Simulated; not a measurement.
# CH3FGeO (charge +1): single-point calculation

- system: CH3FGeO, charge +1, multiplicity 2
- method: MP2/def2-SVP, UHF

The geometry was optimised with r2SCAN/def2-SVP.

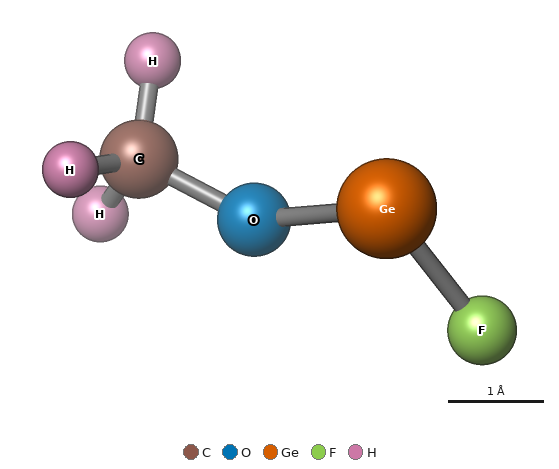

Figure 1. The input geometry (ball-and-stick view, seen at a tilt). Sticks mark near contacts. Bond lengths as drawn: C–H 1.10 to 1.12 Å, C–O 1.40 Å, F–Ge 1.71 Å and Ge–O 1.81 Å.

### Input file
```yaml
crystal:
  periodic: [false, false, false]
  atoms:
    - {symbol: C, position_ang: [-0.587216, 0.609662, 0.584886]}
    - {symbol: O, position_ang: [0.043201, -0.251136, -0.318278]}
    - {symbol: Ge, position_ang: [1.665290, -0.980768, -0.628640]}
    - {symbol: F, position_ang: [1.387169, -1.920717, -2.025677]}
    - {symbol: H, position_ang: [-0.630243, 0.184972, 1.600128]}
    - {symbol: H, position_ang: [-0.179195, 1.631472, 0.536798]}
    - {symbol: H, position_ang: [-1.637507, 0.658314, 0.205282]}
basis:
  gaussian:
    orbitals: def2-SVP
total_charge: 1
magnetization:
  spin_polarized: true
  initial_magnetization: 1
correlation:
  method: mp2
  frozen_orbitals: {C: 1, F: 1, Ge: 9, H: 0, O: 1}
```

Launch command:
```bash
dft run job.yaml --threads 1 --pin off --max-ram 3480MiB --events-out events.jsonl --progress --plain --runs-dir runs
```

### Output
```
Functional definition: HF
  name "HF"
  exchange = exact_x
  correlation = 0
874 factors; integrals over basis functions are off by at most 1.4e-3 eV
mean field evaluation 1: about -62265.8053 eV, gradient 4.5e1 eV
mean field evaluation 2: about -62265.8550 eV, gradient 4.4e1 eV
mean field evaluation 4: about -62274.3322 eV, gradient 4.4e0 eV
mean field evaluation 8: about -62274.6859 eV, gradient 1.0e0 eV
mean field evaluation 16: about -62274.8428 eV, gradient 3.1e-3 eV
mean field evaluation 32: about -62265.9605 eV, gradient 4.1e1 eV
mean field -62274.84275165 eV, -2288.5582597188 hartree, gradient 2.0e-6 eV, S^2 0.802592; 4 other end points of the search recorded, 0 dependent functions left out
12 core orbitals not correlated: weight in the atoms' cores, before any rotation towards them, 1.000 or more for the frozen orbitals, at most 0.000 for the correlated occupied ones
reference -62274.84275165 eV, -2288.5582597188 hartree; 17, 16 occupied and 60, 61 virtual orbitals, 874 factors
second order -18.67434106 eV of doubles, -0.00000000 eV of singles
Total energy: -62293.51709271 eV, -2289.2445290948 hartree
```

### Key numbers

- outcome: converged
- total energy: −2289.244529 hartree
- SCF energy: −2288.558260 hartree
- MP2 energy: −2289.244529 hartree
- correlation energy: −0.686269 hartree
- basis functions: 89
- ⟨S²⟩: 0.803
- SCF solution under orbital rotations: stable
- hardware: 1 thread of Arm Neoverse V1, 24 GiB of memory available, shared host
- wall time: 5.7 s
- peak memory: 0.22 GiB
